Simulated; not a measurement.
Run report: WH₂F₄, nudged elastic band

- system: WH₂F₄
- method: RKS PBE/def2-SVP

It belongs to a series of runs on one base structure; here: band between the two ends. Figures and captions count atoms from 1; the log counts them from 0 in places.

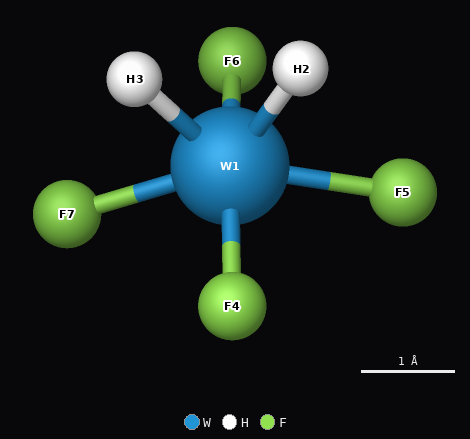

Figure 1. The structure as given in the input (ball-and-stick view, seen at a tilt; atoms are numbered from 1 in the order of the input). Sticks mark near contacts. Bond lengths as drawn: F–W 1.85 to 1.91 Å and H–W 1.70 Å.

## Input file
```yaml
crystal:
  periodic: [false, false, false]
  atoms:
    - { symbol: W, position_ang: [-0.006687, 0.0, -0.006687] }
    - { symbol: H, position_ang: [0.376505, 0.0, 1.646956] }
    - { symbol: H, position_ang: [1.646956, 0.0, 0.376505] }
    - { symbol: F, position_ang: [-0.20256, 1.825113, -0.20256] }
    - { symbol: F, position_ang: [-1.704975, 0.0, 0.863021] }
    - { symbol: F, position_ang: [-0.20256, -1.825113, -0.20256] }
    - { symbol: F, position_ang: [0.863021, 0.0, -1.704975] }
basis:
  gaussian: { orbitals: def2-SVP }
hamiltonian:
  xc: pbe
neb:
  order_check: false
  images: 7
  f_tol: 0.05
  max_iterations: 60
  final_atoms:
    - { symbol: W, position_ang: [-0.81800115, 0.00349224, -0.43189883] }
    - { symbol: H, position_ang: [2.17306776, -0.0027944, 1.74763178] }
    - { symbol: H, position_ang: [2.69261865, -0.01475423, 1.18165093] }
    - { symbol: F, position_ang: [-0.69402074, 1.82262315, -0.13470564] }
    - { symbol: F, position_ang: [-2.61525656, -0.00088356, -0.00503804] }
    - { symbol: F, position_ang: [-0.68227019, -1.81279661, -0.12284235] }
    - { symbol: F, position_ang: [0.71356223, 0.0051134, -1.46509785] }
  initial_path:
    images:
      - { positions_ang: [[-0.006687, 0.0, -0.006687], [0.376505, 0.0, 1.646956], [1.646956, 0.0, 0.376505], [-0.20256, 1.825113, -0.20256], [-1.704975, 0.0, 0.863021], [-0.20256, -1.825113, -0.20256], [0.863021, 0.0, -1.704975]] }
      - { positions_ang: [[-0.00501525, 0.0, -0.00501525], [0.52057875, 0.0, 1.651942], [1.651942, 0.0, 0.52057875], [-0.15192, 1.83133475, -0.15192], [-1.74123125, 0.0, 0.64726575], [-0.15192, -1.83133475, -0.15192], [0.64726575, 0.0, -1.74123125]] }
      - { positions_ang: [[-0.0033435, 0.0, -0.0033435], [0.6646525, 0.0, 1.656928], [1.656928, 0.0, 0.6646525], [-0.10128, 1.8375565, -0.10128], [-1.7774875, 0.0, 0.4315105], [-0.10128, -1.8375565, -0.10128], [0.4315105, 0.0, -1.7774875]] }
      - { positions_ang: [[-0.00167175, 0.0, -0.00167175], [0.80872625, 0.0, 1.661914], [1.661914, 0.0, 0.80872625], [-0.05064, 1.84377825, -0.05064], [-1.81374375, 0.0, 0.21575525], [-0.05064, -1.84377825, -0.05064], [0.21575525, 0.0, -1.81374375]] }
      - { positions_ang: [[0.0, 0.0, 0.0], [0.9528, 0.0, 1.6669], [1.6669, 0.0, 0.9528], [0.0, 1.85, 0.0], [-1.85, 0.0, 0.0], [0.0, -1.85, 0.0], [0.0, 0.0, -1.85]] }
      - { positions_ang: [[-0.20450029, 0.00087306, -0.10797471], [1.25786694, -0.0006986, 1.68708295], [1.92332966, -0.00368856, 1.01001273], [-0.17350519, 1.84315579, -0.03367641], [-2.04131414, -0.00022089, -0.00125951], [-0.17056755, -1.84069915, -0.03071059], [0.17839056, 0.00127835, -1.75377446]] }
      - { positions_ang: [[-0.40900057, 0.00174612, -0.21594942], [1.56293388, -0.0013972, 1.70726589], [2.17975933, -0.00737712, 1.06722547], [-0.34701037, 1.83631158, -0.06735282], [-2.23262828, -0.00044178, -0.00251902], [-0.3411351, -1.8313983, -0.06142117], [0.35678112, 0.0025567, -1.65754893]] }
      - { positions_ang: [[-0.61350086, 0.00261918, -0.32392412], [1.86800082, -0.0020958, 1.72744884], [2.43618899, -0.01106568, 1.1244382], [-0.52051556, 1.82946736, -0.10102923], [-2.42394242, -0.00066267, -0.00377853], [-0.51170264, -1.82209746, -0.09213176], [0.53517167, 0.00383505, -1.56132339]] }
      - { positions_ang: [[-0.81800115, 0.00349224, -0.43189883], [2.17306776, -0.0027944, 1.74763178], [2.69261865, -0.01475423, 1.18165093], [-0.69402074, 1.82262315, -0.13470564], [-2.61525656, -0.00088356, -0.00503804], [-0.68227019, -1.81279661, -0.12284235], [0.71356223, 0.0051134, -1.46509785]] }
```

Hardware: 2 threads of Arm Neoverse V2, 24 GiB of memory available, shared host.

Run as:
```bash
dft run input.yaml --threads 2 --pin off --max-ram 3072MiB --backend cpu --events-out ev --progress --plain --runs-dir out
```

## Output
```
Engine: dft, aarch64-unknown-linux-gnu
Functional definition: PBE
  parameter kappa = 0.804
  parameter beta = 0.06672455060314922
  exchange = pbe_x(kappa = kappa, mu = beta*pi^2/3)
  correlation = pbe_c(beta = beta)
1015 factors; their error is unknown
mean field evaluation 1: about -12704.4567 eV, gradient 6.7e1 eV
mean field evaluation 2: about -12534.5150 eV, gradient 2.9e2 eV
mean field evaluation 4: about -12711.5600 eV, gradient 2.1e1 eV
mean field evaluation 8: about -12712.3999 eV, gradient 1.3e-1 eV
mean field evaluation 16: about -12712.3397 eV, gradient 1.7e-3 eV
mean field -12712.33965347 eV, -467.1698655317 hartree, gradient 3.3e-5 eV, S^2 0.000000; 0 other end points of the search recorded, 0 dependent functions left out
the calculation of the forces begins
reference -12712.33972294 eV, -467.1698680847 hartree; 26, 26 occupied and 72, 72 virtual orbitals, 1015 factors
1015 factors; their error is unknown
mean field evaluation 32: about -12711.8862 eV, gradient 1.9e-1 eV
mean field -12711.88628938 eV, -467.1532047088 hartree, gradient 1.5e-5 eV, S^2 0.000000; 0 other end points of the search recorded, 0 dependent functions left out
[... from here on the field's lines of each further geometry are left out, up to the last ...]
NEB iter   1: max|band force component| = 1.113e1 eV/Å  barrier→ = 3.6755 eV  barrier← = 3.2221 eV  Δτ_max = 0.2000 Å  (1184 SCF iters)
NEB iter   2: max|band force component| = 1.937e0 eV/Å  barrier→ = 1.9055 eV  barrier← = 1.4522 eV  Δτ_max = 0.2000 Å  (281 SCF iters)
NEB iter   3: max|band force component| = 4.286e0 eV/Å  barrier→ = 1.5122 eV  barrier← = 1.0588 eV  Δτ_max = 0.1007 Å  (267 SCF iters)
NEB iter   4: max|band force component| = 1.902e0 eV/Å  barrier→ = 1.2694 eV  barrier← = 0.8160 eV  Δτ_max = 0.2000 Å  (258 SCF iters)
NEB iter   5: max|band force component| = 1.174e0 eV/Å  barrier→ = 1.0172 eV  barrier← = 0.5639 eV  Δτ_max = 0.1960 Å  (255 SCF iters)
NEB iter   6: max|band force component| = 7.882e-1 eV/Å  barrier→ = 0.9748 eV  barrier← = 0.5215 eV  Δτ_max = 0.2000 Å  (246 SCF iters)
NEB iter   7: max|band force component| = 1.332e0 eV/Å  barrier→ = 1.0193 eV  barrier← = 0.5660 eV  Δτ_max = 0.0996 Å  (240 SCF iters)
NEB iter   8: max|band force component| = 5.651e-1 eV/Å  barrier→ = 0.9982 eV  barrier← = 0.5448 eV  Δτ_max = 0.1953 Å  (225 SCF iters)
NEB iter   9: max|band force component| = 1.182e0 eV/Å  barrier→ = 0.9951 eV  barrier← = 0.5418 eV  Δτ_max = 0.1019 Å  (242 SCF iters)
NEB iter  10: max|band force component| = 7.595e-1 eV/Å  barrier→ = 0.9910 eV  barrier← = 0.5377 eV  Δτ_max = 0.1004 Å  (247 SCF iters)
NEB iter  11: max|band force component| = 3.430e-1 eV/Å  barrier→ = 0.9906 eV  barrier← = 0.5372 eV  CI = image 5  Δτ_max = 0.1981 Å  (248 SCF iters)
NEB iter  12: max|band force component| = 4.628e-1 eV/Å  barrier→ = 0.9943 eV  barrier← = 0.5409 eV  CI = image 5  Δτ_max = 0.1019 Å  (251 SCF iters)
NEB iter  13: max|band force component| = 1.080e0 eV/Å  barrier→ = 0.9938 eV  barrier← = 0.5404 eV  CI = image 5  Δτ_max = 0.0475 Å  (238 SCF iters)
NEB iter  14: max|band force component| = 2.424e-1 eV/Å  barrier→ = 0.9911 eV  barrier← = 0.5377 eV  CI = image 5  Δτ_max = 0.0993 Å  (225 SCF iters)
NEB iter  15: max|band force component| = 2.467e-1 eV/Å  barrier→ = 0.9798 eV  barrier← = 0.5264 eV  CI = image 5  Δτ_max = 0.1004 Å  (240 SCF iters)
NEB iter  16: max|band force component| = 2.969e-1 eV/Å  barrier→ = 0.9604 eV  barrier← = 0.5070 eV  CI = image 5  Δτ_max = 0.0498 Å  (236 SCF iters)
NEB iter  17: max|band force component| = 3.011e-1 eV/Å  barrier→ = 0.9481 eV  barrier← = 0.4947 eV  CI = image 5  Δτ_max = 0.0499 Å  (221 SCF iters)
NEB iter  18: max|band force component| = 3.114e-1 eV/Å  barrier→ = 0.9375 eV  barrier← = 0.4841 eV  CI = image 5  Δτ_max = 0.0996 Å  (219 SCF iters)
NEB iter  19: max|band force component| = 2.341e-1 eV/Å  barrier→ = 0.9265 eV  barrier← = 0.4731 eV  CI = image 5  Δτ_max = 0.0977 Å  (237 SCF iters)
NEB iter  20: max|band force component| = 1.035e-1 eV/Å  barrier→ = 0.9199 eV  barrier← = 0.4665 eV  CI = image 5  Δτ_max = 0.0601 Å  (238 SCF iters)
NEB iter  21: max|band force component| = 2.563e-1 eV/Å  barrier→ = 0.9258 eV  barrier← = 0.4724 eV  CI = image 5  Δτ_max = 0.0301 Å  (221 SCF iters)
NEB iter  22: max|band force component| = 1.495e-1 eV/Å  barrier→ = 0.9213 eV  barrier← = 0.4679 eV  CI = image 5  Δτ_max = 0.0302 Å  (223 SCF iters)
NEB iter  23: max|band force component| = 1.322e-1 eV/Å  barrier→ = 0.9224 eV  barrier← = 0.4691 eV  CI = image 5  Δτ_max = 0.0302 Å  (225 SCF iters)
the calculation of the forces begins
reference -12711.86675864 eV, -467.1524869674 hartree; 26, 26 occupied and 72, 72 virtual orbitals, 1015 factors
1015 factors; their error is unknown
mean field evaluation 1760: about -12704.9230 eV, gradient 6.3e1 eV
mean field -12711.41771738 eV, -467.1359850052 hartree, gradient 5.8e-5 eV, S^2 0.000000; 1 other end points of the search recorded, 0 dependent functions left out
the calculation of the forces begins
reference -12711.41778376 eV, -467.1359874447 hartree; 26, 26 occupied and 72, 72 virtual orbitals, 1015 factors
NEB iter  24: max|band force component| = 3.378e-2 eV/Å  barrier→ = 0.9219 eV  barrier← = 0.4686 eV  CI = image 5  Δτ_max = 0.0000 Å  (454 SCF iters)
```

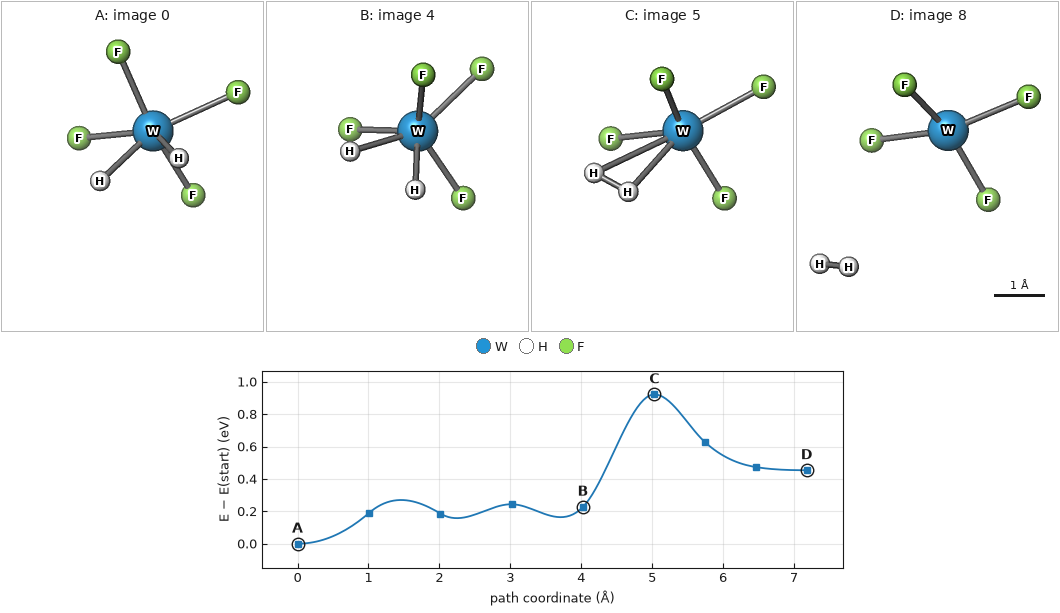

Figure 2. Images of the last band (counted from 0; ball-and-stick, seen at a tilt) above the energy along the path; the line is a cubic interpolation that uses the forces. The highest image is number 5, 0.922 eV above the start and 0.469 eV above the end (the climbing image); the end lies 0.453 eV above the start. A further maximum stands at image 3, 0.244 eV from the start, so the path isn't one elementary step. The path is 7.18 Å long. The band converged in 24 iterations.

```
Total energy: -12711.41778376 eV, -467.1359874447 hartree
Atom 0 at    -0.309876     0.047542    -0.075251 Å, force     0.006810     0.005588     0.008295 eV/Å
Atom 1 at     1.323147    -0.041916     1.122331 Å, force     0.004117    -0.000896    -0.010367 eV/Å
Atom 2 at     1.756704    -0.458426     0.575342 Å, force    -0.001846    -0.004633    -0.007458 eV/Å
Atom 3 at    -0.518005     1.892227     0.082370 Å, force    -0.003335     0.008613    -0.005880 eV/Å
Atom 4 at    -2.169614    -0.064559    -0.015105 Å, force    -0.000498    -0.006777    -0.005833 eV/Å
Atom 5 at    -0.287079    -1.723469     0.498572 Å, force    -0.007397    -0.008621     0.008697 eV/Å
Atom 6 at     0.974424     0.348601    -1.418559 Å, force     0.002149     0.006725     0.012547 eV/Å
Dipole moment:     0.325444    -0.115243     0.158510 e Å
this run last wrote the band of iteration 24 to [file]
```

## The last band as extended XYZ (Å, eV, eV/Å)
```
7
Properties=species:S:1:pos:R:3:forces:R:3 image=0 energy=-12712.33965
W    -0.0067    0.0000   -0.0067   -0.0020   0.0000  -0.0020
H     0.3765    0.0000    1.6470   -0.0068   0.0000  -0.0057
H     1.6470    0.0000    0.3765   -0.0057   0.0000  -0.0068
F    -0.2026    1.8251   -0.2026    0.0030  -0.0120   0.0030
F    -1.7050    0.0000    0.8630    0.0069   0.0000   0.0016
F    -0.2026   -1.8251   -0.2026    0.0030   0.0120   0.0030
F     0.8630    0.0000   -1.7050    0.0016   0.0000   0.0069
7
Properties=species:S:1:pos:R:3:forces:R:3 image=1 energy=-12712.15006
W    -0.0089    0.0234   -0.0272   -0.0018  -0.0115  -0.0330
H     0.6134    0.3168    1.5164   -0.1288   0.0276   0.0253
H     1.6016   -0.4637    0.2671   -0.0038   0.0293   0.0852
F    -0.2031    1.8778    0.1041    0.0225   0.0126  -0.1253
F    -1.8422   -0.1836    0.4184    0.0178   0.0344   0.2807
F    -0.1257   -1.8315    0.2152    0.0175  -0.0668  -0.2272
F     0.7347    0.2608   -1.7244    0.0767  -0.0256  -0.0056
7
Properties=species:S:1:pos:R:3:forces:R:3 image=2 energy=-12712.15364
W    -0.0070    0.0467    0.0462    0.0065   0.0027  -0.0176
H     0.9293    0.2085    1.4554    0.0607  -0.0071  -0.0453
H     1.6062   -0.5413    0.0442   -0.0419  -0.0602  -0.0588
F    -0.2407    1.8480    0.4449   -0.0106  -0.0106   0.0687
F    -1.8783   -0.2336   -0.2252    0.0606  -0.0947  -0.1142
F    -0.1821   -1.6915    0.7060   -0.0635   0.0889   0.1496
F     0.5422    0.3632   -1.7020   -0.0119   0.0811   0.0176
7
Properties=species:S:1:pos:R:3:forces:R:3 image=3 energy=-12712.09605
W    -0.0131    0.0622    0.0474   -0.0374   0.0104  -0.0104
H     1.1405    0.1406    1.3163   -0.0107  -0.0017  -0.0132
H     1.4749   -0.7063   -0.1963    0.0406   0.0333   0.0885
F    -0.2813    1.7630    0.7455   -0.0374   0.0030  -0.0752
F    -1.6739   -0.5598   -0.6610   -0.0481   0.0909   0.1418
F    -0.3689   -1.4191    1.1404    0.0419  -0.0911  -0.1283
F     0.4915    0.7193   -1.6225    0.0510  -0.0449  -0.0031
7
Properties=species:S:1:pos:R:3:forces:R:3 image=4 energy=-12712.11163
W    -0.0178    0.0390    0.0201    0.1334  -0.0255   0.0607
H     1.0047    0.1882    1.3632   -0.1769   0.1329   0.1670
H     1.5877   -0.5771    0.1435   -0.0885  -0.0757  -0.2081
F    -0.3313    1.8303    0.4334    0.1212  -0.0331   0.1584
F    -1.9023   -0.2175   -0.2272    0.1483  -0.0631  -0.1847
F    -0.2387   -1.6890    0.6957    0.0051   0.0492   0.1458
F     0.6674    0.4261   -1.6590   -0.1425   0.0154  -0.1391
7
Properties=species:S:1:pos:R:3:forces:R:3 image=5 energy=-12711.41772
W    -0.3099    0.0475   -0.0753    0.0068   0.0056   0.0083
H     1.3231   -0.0419    1.1223    0.0041  -0.0009  -0.0104
H     1.7567   -0.4584    0.5753   -0.0018  -0.0046  -0.0075
F    -0.5180    1.8922    0.0824   -0.0033   0.0086  -0.0059
F    -2.1696   -0.0646   -0.0151   -0.0005  -0.0068  -0.0058
F    -0.2871   -1.7235    0.4986   -0.0074  -0.0086   0.0087
F     0.9744    0.3486   -1.4186    0.0021   0.0067   0.0125
7
Properties=species:S:1:pos:R:3:forces:R:3 image=6 energy=-12711.71340
W    -0.5546    0.0669   -0.2676   -0.1479   0.0159  -0.1011
H     1.5557   -0.0204    1.2804    0.1432  -0.0155   0.0778
H     2.0937   -0.3954    0.8752    0.1961   0.0118   0.1485
F    -0.6105    1.9030   -0.0579   -0.0355   0.0138  -0.0450
F    -2.3670   -0.0666    0.0425   -0.1155   0.0250   0.0540
F    -0.2711   -1.6773    0.2783   -0.0044   0.0225  -0.1479
F     0.9235    0.1899   -1.3812   -0.0360  -0.0735   0.0137
7
Properties=species:S:1:pos:R:3:forces:R:3 image=7 energy=-12711.86670
W    -0.7048    0.0576   -0.3822   -0.0170   0.0005  -0.0123
H     1.8327   -0.0030    1.5000    0.0317  -0.0031   0.0233
H     2.4611   -0.2954    1.1673    0.0413   0.0069   0.0301
F    -0.7236    1.8969   -0.2089   -0.0099   0.0006  -0.0114
F    -2.4909   -0.0648    0.0699   -0.0139   0.0043   0.0053
F    -0.4014   -1.7041    0.0819   -0.0171  -0.0031  -0.0261
F     0.7966    0.1129   -1.4583   -0.0151  -0.0060  -0.0089
7
Properties=species:S:1:pos:R:3:forces:R:3 image=8 energy=-12711.88629
W    -0.8180    0.0035   -0.4319   -0.0154   0.0002   0.0024
H     2.1731   -0.0028    1.7476   -0.0001  -0.0001   0.0013
H     2.6926   -0.0148    1.1817    0.0036   0.0003  -0.0001
F    -0.6940    1.8226   -0.1347    0.0018  -0.0073   0.0004
F    -2.6153   -0.0009   -0.0050    0.0104   0.0000  -0.0045
F    -0.6823   -1.8128   -0.1228    0.0013   0.0070   0.0002
F     0.7136    0.0051   -1.4651   -0.0014   0.0000   0.0003
```

## Summary

```csv
quantity,value
outcome,converged
"highest image above the start",0.922 eV
"highest image above the end",0.469 eV
wall time,5.1 min (CPU time 10 min)
peak memory,0.19 GiB
```

## Notes

Whether the highest image is a saddle point, and of what order, was not checked.
